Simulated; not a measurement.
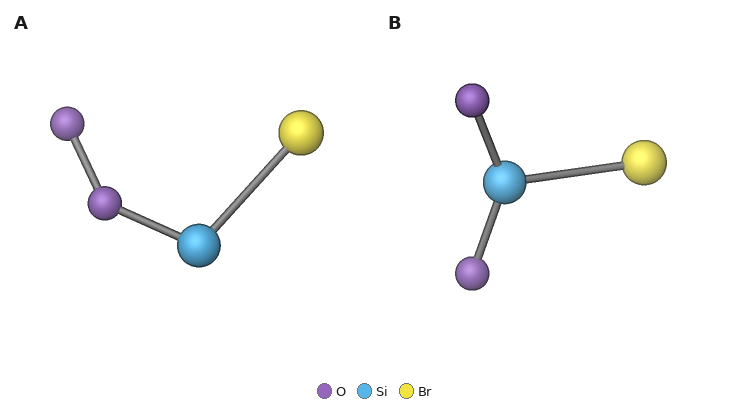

2 stationary structures of one formula. Charge −1, singlet. Geometries: PBE0-D4/def2-TZVPD. Electronic energies: RHF-CCSD(T) (frozen core)/def2-TZVPPD, without zero-point energy. No frequency run is at hand to confirm each as a minimum.

Question: Which structure is the most stable?

Answer: B is lowest (C2v); A lies 529.2 kJ/mol above it (Cs).

Give E(B) − E(A) in kJ/mol at these levels too: B3LYP-D4/def2-TZVPPD; RHF-CCSD(T) (frozen core)/def2-TZVPPD; ωB97M-V/def2-TZVPPD; PBE-D4/def2-TZVPPD; PBE0-D4/def2-TZVPD; PBE0-D4/def2-TZVPPD; r2SCAN-D4/def2-TZVPPD.

```
                                level  E(B) − E(A) (kJ/mol)
                 B3LYP-D4/def2-TZVPPD                −500.6
RHF-CCSD(T) (frozen core)/def2-TZVPPD                −529.2
                  ωB97M-V/def2-TZVPPD                −517.2
                   PBE-D4/def2-TZVPPD                −471.8
                   PBE0-D4/def2-TZVPD                −504.8
                  PBE0-D4/def2-TZVPPD                −505.1
                r2SCAN-D4/def2-TZVPPD                −511.8
```

Time and hardware: 14 timed runs behind this (inputs of 4 atoms) needed 2.5 s to 1.7 min of wall time each (median 5.8 s), on 2 threads of Arm Neoverse V2. The hosts were shared, and the program was a development build.
